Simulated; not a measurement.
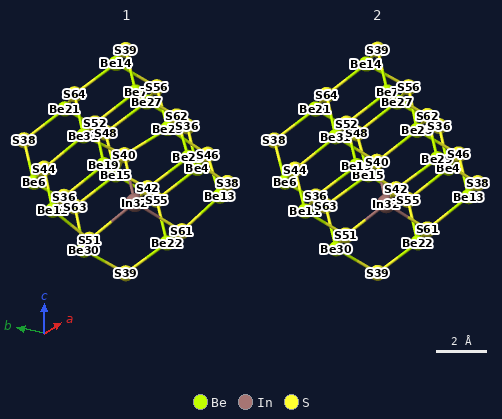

Two geometries of a defect cell of composition Be₃₁InS₃₂, drawn at one scale. One is the start of a relaxation, the other its converged end. A ball-and-stick model of the atoms within 5.0 Å of the atom that moves most (axes of the cell of the calculation (origin shifted)), seen from a free direction.

These are results of DFT, PBEsol, PAW, plane waves, not measurements. Set-up: plane-wave cutoff 420 eV; k-point mesh 1 × 1 × 1; mesh shifted by (0.25, 0.25, 0.25); collinear spin; atoms relaxed in a fixed cell; force threshold 0.03 eV/Å; at most 80 steps.

**Which of the two is the end point?**

Structure 1 is the relaxed one. The energy falls by 4.043 eV per cell of the calculation in 5 geometry steps. Largest force component: 4.9 eV/Å at the start, 0.029 eV/Å at the end. The largest move is that of S40, 0.33 Å along [1 1 1]. Largest moves by element: S 0.33 Å, Be 0.13 Å, In 0.06 Å. The cell stays as it was. Among the contacts that change: In32–S40 2.070 → 2.385 Å, In32–S61 2.122 → 2.417 Å, In32–S51 2.090 → 2.385 Å, In32–S42 2.129 → 2.382 Å. Bond angles that change, for instance: S40–Be23–S56 112.7° → 101.0°, S40–Be15–S48 111.0° → 101.0°, Be31–S40–In32 109.6° → 100.2°.

The run behind this (64 atoms in its input, 3 SCF iterations) took 54 s (wall time) on 7 threads of Arm Neoverse V2. Command: `dft run in.yaml --threads 7 --pin off --max-ram 13300MiB --runs-dir r --events-out ev --progress --plain`. The host was shared, so the time is rough. The program was a development build.
